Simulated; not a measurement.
# Single-point calculation of KLiNO2 (charge −1)

- system: KLiNO2, charge −1
- method: rPW86-PBE/def2-SVP, RKS, dispersion D3(BJ)-ATM

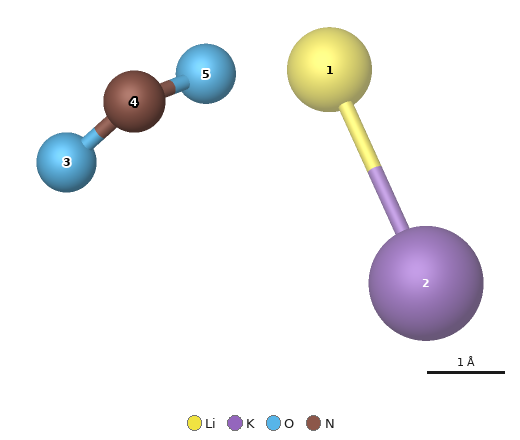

Fig. 1: The input geometry (ball-and-stick view, seen at a tilt; atoms are numbered from 1 in the order of the input). Sticks mark near contacts. Bond lengths as drawn: K–Li 3.27 Å and N–O 1.27 Å.

## Input
```yaml
crystal:
  periodic: [false, false, false]
  atoms:
    - {symbol: Li, position_ang: [0.000000, 0.000000, -1.635000]}
    - {symbol: K, position_ang: [0.000000, 0.000000, 1.635000]}
    - {symbol: O, position_ang: [-0.525770, 4.521880, -0.895620]}
    - {symbol: N, position_ang: [0.662240, 4.099400, -1.062160]}
    - {symbol: O, position_ang: [0.812350, 2.858450, -1.297430]}
basis:
  gaussian: {orbitals: def2-SVP}
total_charge: -1
hamiltonian: {xc: {name: rPW86-PBE}, dispersion: d3bjatm}
```

Run on 1 thread of Intel Xeon @ 2.70GHz, 189 GiB of memory available, shared host.

Launched with:
```bash
dft run molecule.yaml --threads 1 --pin off --max-ram 2610MiB --events-out events.jsonl --progress --plain --runs-dir runs
```

## What the program printed
```
Functional definition: rPW86-PBE
  name "rPW86-PBE"
  exchange = rpw86_x
  correlation = pbe_c
870 factors; their error is unknown
mean field evaluation 1: about -22099.7078 eV, gradient 6.9e1 eV
mean field evaluation 2: about -22040.0788 eV, gradient 1.7e2 eV
mean field evaluation 4: about -22124.1200 eV, gradient 4.4e1 eV
mean field evaluation 8: about -22124.1197 eV, gradient 4.4e1 eV
mean field evaluation 16: about -22127.9620 eV, gradient 4.2e-5 eV
mean field -22127.96196315 eV, -813.1876032744 hartree, gradient 4.2e-5 eV, S^2 0.000000; 2 other end points of the search recorded, 0 dependent functions left out
reference -22127.96209960 eV, -813.1876082890 hartree; 23, 23 occupied and 52, 52 virtual orbitals, 870 factors
Total energy: -22128.03119278 eV, -813.1901474165 hartree
```

## Results in brief

- outcome: converged
- total energy: −813.190147 hartree
- SCF energy: −813.187608 hartree
- dispersion energy: −0.002539 hartree
- basis functions: 75
- SCF solution under orbital rotations: stable
- wall time: 7.5 s
- peak memory: 0.22 GiB
